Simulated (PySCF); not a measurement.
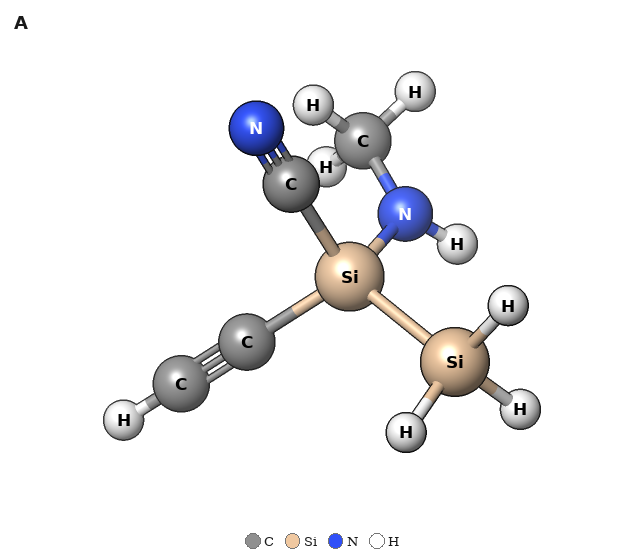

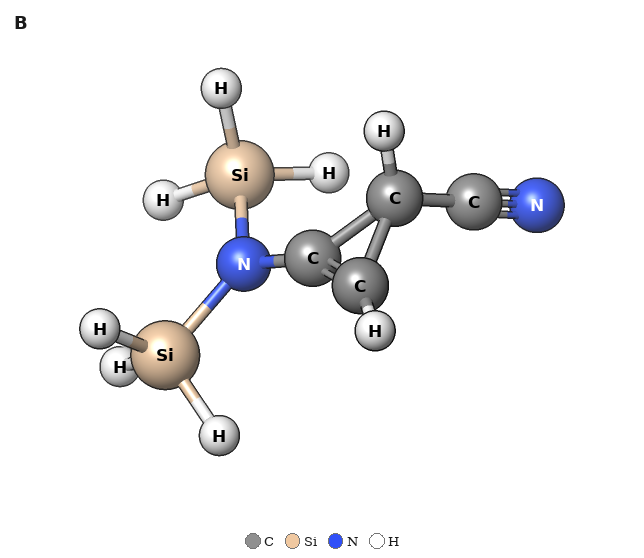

2 stationary structures of one formula. Geometries: GFN2-xTB. Electronic energies: PBE0/pcSseg-1 (PySCF 2.14.0), without zero-point energy. No frequency run is at hand to confirm each as a minimum. Each is one conformer, not always the lowest.

### How are they related?

They are constitutional isomers of C4H8N2Si2: A `C#C[Si@]([SiH3])(C#N)NC`, B `N#C[C@@H]1C=C1N([SiH3])[SiH3]`.

### Which is lowest in energy, and by how much?

A is lowest; B lies 70.4 kJ/mol above it.

The geometry is semi-empirical. Around Si such bond lengths and angles can be off by a tenth of an ångström or more and by several degrees, and values that hang on the shape move with them.

Timing: of two timed runs behind this (PBE0/pcSseg-1 NMR shielding; inputs of 16 atoms), the shorter took 56 s of wall time and the longer 70 s, on one thread of Arm Neoverse N1. The hosts were shared with other jobs.
